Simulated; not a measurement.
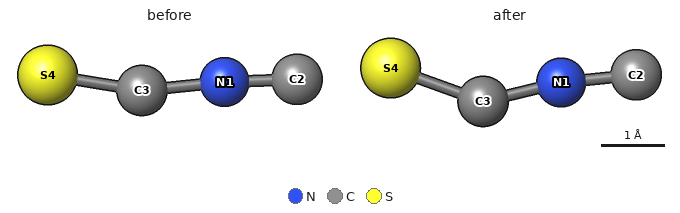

The structure of C₂NS (multiplicity 2) before (left) and after (right) a relaxation, at one scale.

The picture is a ball-and-stick view, seen at a tilt.



The calculation used UKS PBE-D4/def2-SVP.

The input:
```yaml
crystal:
  periodic: [false, false, false]
  atoms:
    - {symbol: N, position_ang: [0.613522, -0.104939, 0.423150]}
    - {symbol: C, position_ang: [1.597435, -0.259973, 1.039010]}
    - {symbol: C, position_ang: [-0.557397, 0.057462, -0.205280]}
    - {symbol: S, position_ang: [-1.653561, 0.307460, -1.256879]}
basis:
  gaussian: {orbitals: def2-SVP}
magnetization: {spin_polarized: true, initial_magnetization: 1}
hamiltonian: {xc: pbe, dispersion: d4}
relax: {f_tol: 0.03, max_steps: 250}
```

Command:
```bash
dft run in.yaml --threads 2 --pin off --events-out ev --progress --plain --max-ram 4352MiB
```

Q: What changed between the two?

A: Over 7 geometry steps the energy falls by 0.297 eV. Largest force component: 6 eV/Å at the start, 0.0048 eV/Å at the end. The atom that moves furthest after the best rigid fit is C3 (0.18 Å). Largest moves by element: C 0.18 Å, S 0.13 Å, N 0.05 Å. Among the contacts that change: N1–C2 1.171 → 1.217 Å, C3–S4 1.539 → 1.585 Å, N1–C3 1.339 → 1.299 Å. Among the angles between lasting bonds that change: N1–C3–S4 164.4° → 145.6°, C2–N1–C3 176.2° → 172.0°.

The run behind this (4 atoms in its input) needed 12 s (wall time) on 2 threads of Arm Neoverse V2. The host was shared with other jobs. The program was a development build.
